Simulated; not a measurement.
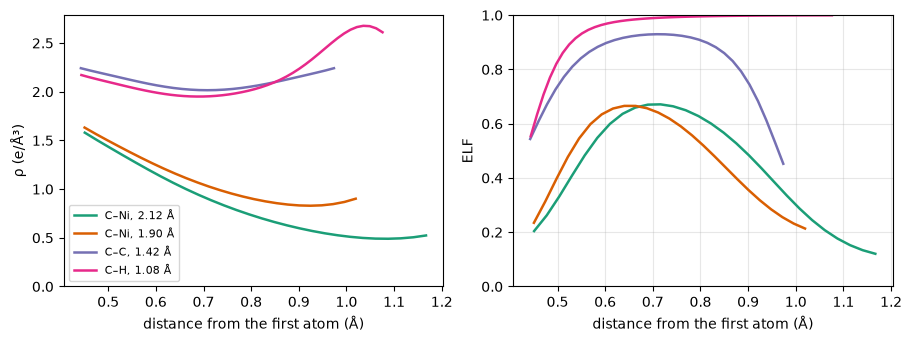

C8H8Ni. Electron density and electron localisation function along straight lines between neighbouring atoms. The curves leave out the atomic cores.

Geometry: PBE0-D4/def2-TZVP.

The calculation used RKS PBE0-D4/def2-TZVPP.

```xyz
17

C     0.4560   -0.3888   -1.7423
C     1.2290   -1.1182   -0.8010
C     1.8310   -0.1932    0.0872
C     1.4356    1.1145   -0.3084
C     0.5906    0.9921   -1.4385
Ni   -0.2805   -0.0204    0.2130
C    -2.0661    0.3569    0.7335
C    -1.6548   -0.9331    1.1515
C    -1.2058    0.2151    1.8517
H    -0.1224   -0.8082   -2.5513
H     1.3320   -2.1921   -0.7624
H     2.4782   -0.4374    0.9157
H     1.7292    2.0376    0.1677
H     0.1227    1.8064   -1.9707
H    -2.8991    0.9170    0.3468
H    -1.9848   -1.9494    1.2752
H    -0.9910    0.6013    2.8325
```

> Compare the contacts.

C–Ni (2.12 Å): the density is about 0.49 e/Å³ at the midpoint; the ELF peaks at about 0.65 in the valence shell of C, 0.7 Å from its nucleus, and is about 0.20 at the midpoint.
C–Ni (1.90 Å): ρ at the midpoint is about 0.83 e/Å³; the ELF peaks at about 0.65 in the valence shell of C, 0.6 Å from its nucleus, and is about 0.30 at the midpoint.
C–C (1.42 Å): ρ is about 2 e/Å³ halfway; the ELF peaks at about 0.95 between the atoms, as expected for a covalent bond.
C–H (1.08 Å): the density is about 2.1 e/Å³ at the midpoint; the ELF climbs to about 1 towards the hydrogen, as it does in any bond to H (a covalent bond by its length).

Timing: the PBE0-D4/def2-TZVPP single point behind this (17 atoms in its input) needed 5.5 s of wall time on one NVIDIA H100 GPU, with 4 threads of AMD EPYC 7R13. Command: `dft run in.yaml --threads 4 --pin off --events-out ev --progress --plain --max-ram 66560MiB --backend cuda --devices 0, --max-vram 37GiB`. The host and GPU were shared, so the time is rough. The program was a development build.
